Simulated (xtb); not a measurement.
# C3H8GeSi (SMILES C#C[CH2][GeH2][SiH3]) at GFN1-xTB

Aim: the vertical ionisation energy of C3H8GeSi at GFN1-xTB, from 2 runs. 

The calculation is run with xtb 6.7.1.

6 further runs of the same task are left out: 6 set aside as unsound or not needed.

### 1 The system as given

C3H8GeSi has 13 atoms, charge 0, and is taken as a singlet. As SMILES, `C#C[CH2][GeH2][SiH3]`. The shape comes from GFN2-xTB, which is rough for such elements, and wasn't checked as a minimum. This is one conformer, not always the lowest.

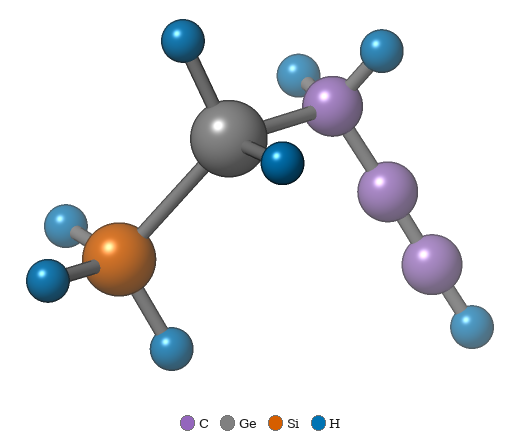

The structure, seen from a chosen angle (carbon purple, germanium grey, silicon orange, hydrogen blue).

### 2 Energy and forces at GFN1-xTB

Input file coord:

```
$coord angs
    -1.7087400     0.5545300     2.0804600  C
    -0.5693800     0.3634900     1.7643500  C
     0.7887200     0.1465800     1.3383400  C
     0.9814900     0.4503900    -0.6307600  Ge
    -0.4223800    -0.8786500    -1.9522100  Si
    -2.6988700     0.7125300     2.3881800  H
     1.4537100     0.8213800     1.8829500  H
     1.0836300    -0.8791300     1.5765900  H
     0.7953800     1.9389400    -0.8365500  H
     2.4674800     0.2869600    -0.9009900  H
    -0.1021700    -2.2939700    -1.7556900  H
    -1.8193400    -0.6588900    -1.5844900  H
    -0.2495200    -0.5641600    -3.3701900  H
$end
```

On the command line:

```console
$ xtb coord --gfn 1 --json --grad -P 1 > run.log 2> xtb.err
```

The log of the run (excerpt; [...] marks lines left out):

```text
* xtb version 6.7.1
[...]
          :  # basis functions                  48          :
[...]
          :  # electrons                        28          :
[...]
          :  Hamiltonian                  GFN1-xTB          :
[...]
          :  net charge                          0          :
          :  unpaired electrons                  0          :
[...]
   *** convergence criteria satisfied after 12 iterations ***
[...]
         ::                     SUMMARY                     ::
         :::::::::::::::::::::::::::::::::::::::::::::::::::::
         :: total energy             -14.093437951872 Eh    ::
         :: gradient norm              0.016639171745 Eh/a0 ::
         :: HOMO-LUMO gap              4.382639815269 eV    ::
         ::.................................................::
         :: SCC energy               -14.330803070054 Eh    ::
         :: -> electrostatic           0.019874139618 Eh    ::
         :: repulsion energy           0.242374027166 Eh    ::
         :: dispersion energy         -0.005008908985 Eh    ::
         :: halogen bond corr.         0.000000000000 Eh    ::
         :: add. restraining           0.000000000000 Eh    ::
         :: total charge              -0.000000000000 e     ::
         :::::::::::::::::::::::::::::::::::::::::::::::::::::
[...]
        14        2.0000           -0.4246227             -11.5546 (HOMO)
        15                         -0.2635636              -7.1719 (LUMO)
[...]
     #   Z sym  total        # sym  WBO       # sym  WBO       # sym  WBO
 ---------------------------------------------------------------------------
     1   6 C    3.986 --     2 C    2.833     6 H    0.975
     2   6 C    3.984 --     1 C    2.833     3 C    1.063
     3   6 C    3.982 --     2 C    1.063     7 H    0.930     8 H    0.929
                             4 Ge   0.918
     4  32 Ge   4.164 --     5 Si   1.015     3 C    0.918     9 H    0.899
                            10 H    0.898
     5  14 Si   3.875 --     4 Ge   1.015    13 H    0.892    12 H    0.883
                            11 H    0.882
     6   1 H    0.993 --     1 C    0.975
     7   1 H    1.003 --     3 C    0.930
     8   1 H    1.003 --     3 C    0.929
     9   1 H    0.995 --     4 Ge   0.899
    10   1 H    0.995 --     4 Ge   0.898
[...]
          | TOTAL ENERGY              -14.093437951872 Eh   |
          | GRADIENT NORM               0.016639171745 Eh/α |
          | HOMO-LUMO GAP               4.382639815269 eV   |
           -------------------------------------------------
[...]
```

Standard error:

```text
normal termination of xtb
```

Wall time 0.038 s (1 thread of Intel Xeon 6975P-C (Granite Rapids), shared host).

### 3 The doublet cation, same level

Input file in.coord:

```
$coord angs
    -1.7087400     0.5545300     2.0804600  C
    -0.5693800     0.3634900     1.7643500  C
     0.7887200     0.1465800     1.3383400  C
     0.9814900     0.4503900    -0.6307600  Ge
    -0.4223800    -0.8786500    -1.9522100  Si
    -2.6988700     0.7125300     2.3881800  H
     1.4537100     0.8213800     1.8829500  H
     1.0836300    -0.8791300     1.5765900  H
     0.7953800     1.9389400    -0.8365500  H
     2.4674800     0.2869600    -0.9009900  H
    -0.1021700    -2.2939700    -1.7556900  H
    -1.8193400    -0.6588900    -1.5844900  H
    -0.2495200    -0.5641600    -3.3701900  H
$end
```

On the command line:

```console
$ xtb in.coord --gfn1 --chrg 1 -u 1 --grad --parallel 1 | tee in.out
```

The log of the run (excerpt; [...] marks lines left out):

```text
* xtb version 6.7.1
[...]
[WARNING] Please study the warnings concerning your input carefully
-1- prog_main_parseArguments: The use of '--gfn1' is discouraged, please use '--gfn 1' next time
########################################################################
[...]
          :  # basis functions                  48          :
[...]
          :  # electrons                        27          :
[...]
          :  Hamiltonian                  GFN1-xTB          :
[...]
          :  net charge                          1          :
          :  unpaired electrons                  1          :
[...]
   *** convergence criteria satisfied after 14 iterations ***
[...]
         ::                     SUMMARY                     ::
         :::::::::::::::::::::::::::::::::::::::::::::::::::::
         :: total energy             -13.585502980250 Eh    ::
         :: gradient norm              0.056284262050 Eh/a0 ::
         :: HOMO-LUMO gap              4.108382074504 eV    ::
         ::.................................................::
         :: SCC energy               -13.822868098431 Eh    ::
         :: -> electrostatic           0.105491049407 Eh    ::
         :: repulsion energy           0.242374027166 Eh    ::
         :: dispersion energy         -0.005008908985 Eh    ::
         :: halogen bond corr.         0.000000000000 Eh    ::
         :: add. restraining           0.000000000000 Eh    ::
         :: total charge               1.000000000031 e     ::
         :::::::::::::::::::::::::::::::::::::::::::::::::::::
[...]
        14        1.0003           -0.5911655             -16.0864 (HOMO)
        15                         -0.4401852             -11.9780 (LUMO)
[...]
          | TOTAL ENERGY              -13.585502980250 Eh   |
          | GRADIENT NORM               0.056284262050 Eh/α |
          | HOMO-LUMO GAP               4.108382074504 eV   |
           -------------------------------------------------
[...]
```

Standard error:

```text
normal termination of xtb
```

Wall time 0.038 s (1 thread of Intel Xeon 6975P-C (Granite Rapids), shared host).

### 4 Outcome

At GFN1-xTB:

```
                                          quantity          value
                    singlet C3H8GeSi: total energy   -14.09344 Eh
                   singlet C3H8GeSi: dipole moment         0.79 D
                     singlet C3H8GeSi: HOMO energy      -11.55 eV
                     singlet C3H8GeSi: LUMO energy       -7.17 eV
                   singlet C3H8GeSi: HOMO–LUMO gap        4.38 eV
               singlet C3H8GeSi: dispersion energy  -13.15 kJ/mol
        singlet C3H8GeSi: largest force on an atom     0.380 eV/Å
                      doublet cation: total energy   -13.58550 Eh
       doublet cation: HOMO energy (partly filled)      -16.09 eV
                       doublet cation: LUMO energy      -11.98 eV
                 doublet cation: dispersion energy  -13.15 kJ/mol
          doublet cation: largest force on an atom     1.568 eV/Å
vertical ionisation energy (to the doublet cation)      13.822 eV
```

The vertical ionisation energy comes to 13.82 eV (1334 kJ/mol). The largest force (singlet C3H8GeSi) is 0.38 eV/Å: the shape isn't a stationary point for this species at this level. xTB total energies overstate such differences by several eV unless an empirical shift is taken off; none is applied here. Mulliken charges (singlet C3H8GeSi) run from -0.11 on C1 to +0.26 on Si5.
